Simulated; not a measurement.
Run report: K, single-point calculation

- system: K (Fd-3m, 2 atoms in the cell)
- method: DFT, PBE, plane waves, PAW

Figures and captions count atoms from 1; the log counts them from 0 in places.

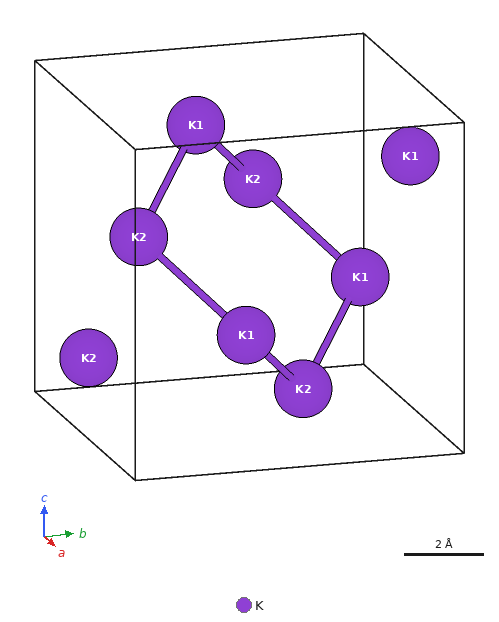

*The structure as given in the input (ball-and-stick view of the cell 4 times as large as that of the calculation, set on its symmetry axes, seen slightly off an axis; atoms are numbered from 1 in the order of the input).*

## Input
```yaml
crystal:
  lattice:
    - [0.0, 4.3854547927, 4.3854547927]
    - [4.3854547927, 0.0, 4.3854547927]
    - [4.3854547927, 4.3854547927, 0.0]
  atoms:
    - { symbol: K, position: [-0.125, -0.125, -0.125] }
    - { symbol: K, position: [0.125, 0.125, 0.125] }
kpoints:
  mp_grid: { grid: [8, 8, 8] }
scf:
  occupations: { method: fermi_dirac, width: 0.1 }
  max_iter: 100
hamiltonian:
  xc: pbe
  pseudopotentials: { kind: paw }
output:
  forces: true
  stress: true
  eigenvalues: true
  populations: true
basis:
  ecutwfc: "400 K"
```

Hardware: 1 thread of Arm Neoverse V2, 24 GiB of memory available, shared host.

Launched with:
```bash
dft run input.yaml --threads 1 --pin off --max-ram 2048MiB --backend cpu --events-out ev --progress --plain --runs-dir out
```

## Log
```
Error: inconsistent input (basis.ecutwfc, kpoints): the smallest per-k basis holds n_pw = 0 plane waves (k-point 1, counted from 0 among those solved) but the deck needs at least 10 band(s) per channel, and no run solves more bands than the smallest per-k basis has plane waves; raise basis.ecutwfc until the smallest per-k basis, which caps the automatic band count, holds at least 10 plane waves
```

## Outcome

```csv
quantity,value
outcome,refused by the program
space group (tolerance 0.01 Å),Fd-3m (227)
```

## What went wrong

A setting was made wrong on purpose: a cutoff in the wrong unit (`basis.ecutwfc`). The program refused the input: “inconsistent input (basis.ecutwfc, kpoints): the smallest per-k basis holds n_pw = 0 plane waves (k-point 1, counted from 0 among those solved) but the deck needs at least 10 band(s) per channel, and no run solves more bands than the smallest per-k basis has plane waves …”

Cost: the run behind this (2 atoms in its input) lasted 0.05 s of wall time on one thread of Arm Neoverse V2. The machine was shared, and the program was a development build.
